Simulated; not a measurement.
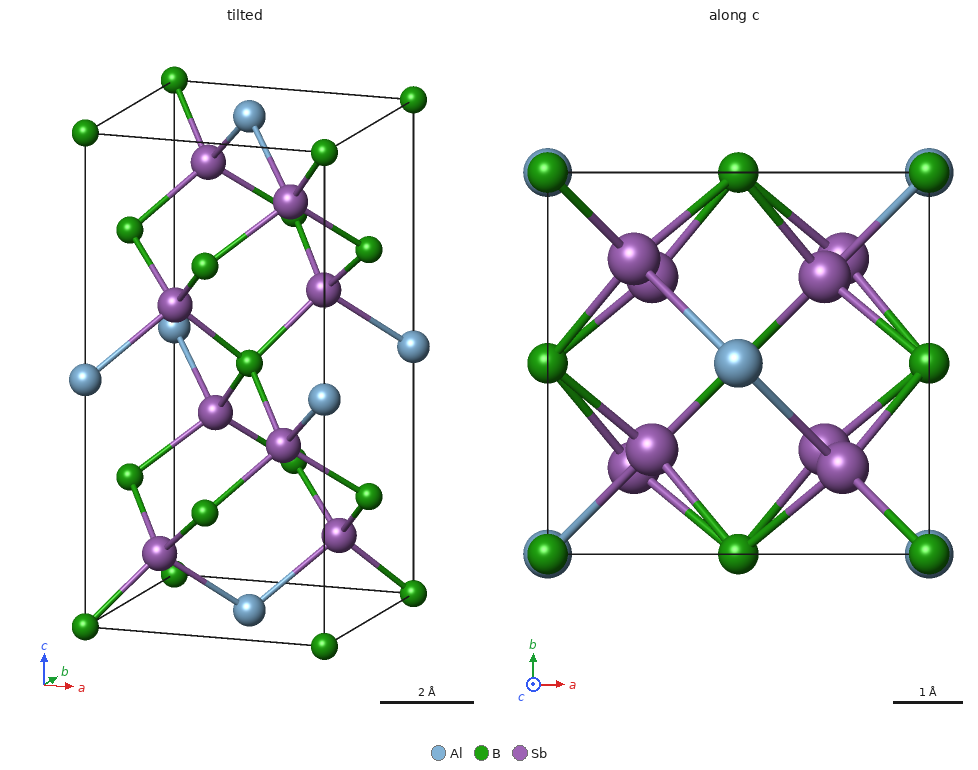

Crystal structure, ball-and-stick style, seen slightly off an axis and along the c axis. One conventional unit cell is outlined, and atoms on its boundary appear in each equivalent place. Cell: a = 5.54 Å, b = 5.54 Å, c = 10.99 Å, α = 90.00°, β = 90.00°, γ = 90.00°.

Origin of the cell: a structure type filled with these elements by a generator (whether the compound takes this form wasn't checked). Earlier steps of the study may have refined or changed the cell and positions. It went into a calculation with the program.

Question: Characterise what is shown.

Answer: The structure is one of AlB$_{3}$Sb$_{4}$. The atoms follow space group I-42m (No. 121); the Bravais lattice is body-centred tetragonal. Counting shared atoms by their share gives 2 Al, 6 B, 8 Sb, or 16 atoms. Al is linked to four Sb in a tetrahedral arrangement at about 2.6 Å. The neighbours of B are four Sb in a distorted tetrahedral arrangement at about 2.3 Å. Sb bonds to three B and one Al in a distorted tetrahedral arrangement (about 2.3 Å to B, 2.6 Å to Al). The bonds build a three-dimensional framework.

Computational set-up: unnamed code, DFT PBE, scalar-relativistic, plane waves, PAW, a basis cut at 420 eV, k-points about 0.16 Å⁻¹ apart, Gaussian smearing of 0.01 eV, no spin polarisation.

Question: What is the band gap, if any?

Answer: A semiconductor at this level, with a gap of 0.30 eV, direct.

Question: What net charge does each kind of atom have (Bader)?

Answer: Al +1.75 e; B -0.45 to -0.40 e; Sb -0.13 e.

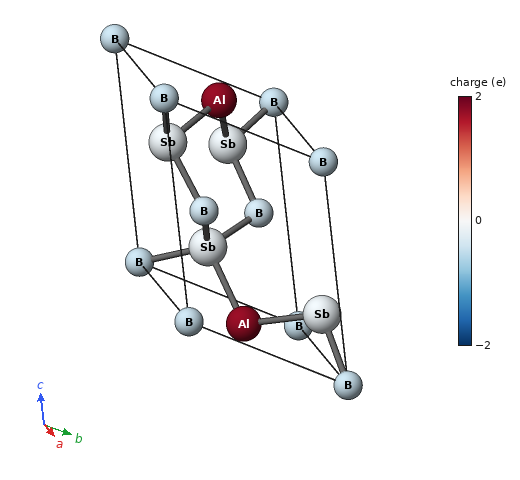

The atoms coloured by those charges. The run's cell of 8 atoms is drawn in a reduced setting, so axes and origin can differ from the first picture.

Question: Do the forces and the stress vanish for this geometry?

Answer: Yes. All forces vanish to within 0.01 eV/Å. The pressure is 0.0 GPa, close to zero.

Cost: the PBE single point behind this (8 atoms in its input) took 5.1 min on one thread of Intel Xeon 6975P-C (Granite Rapids), with a peak memory of 1.7 GiB. The command was `dft run input.yaml --threads 1 --pin off --max-ram 2560MiB --backend cpu --events-out ev --progress --plain --runs-dir out`. The host was shared with other jobs. The program was a development build.
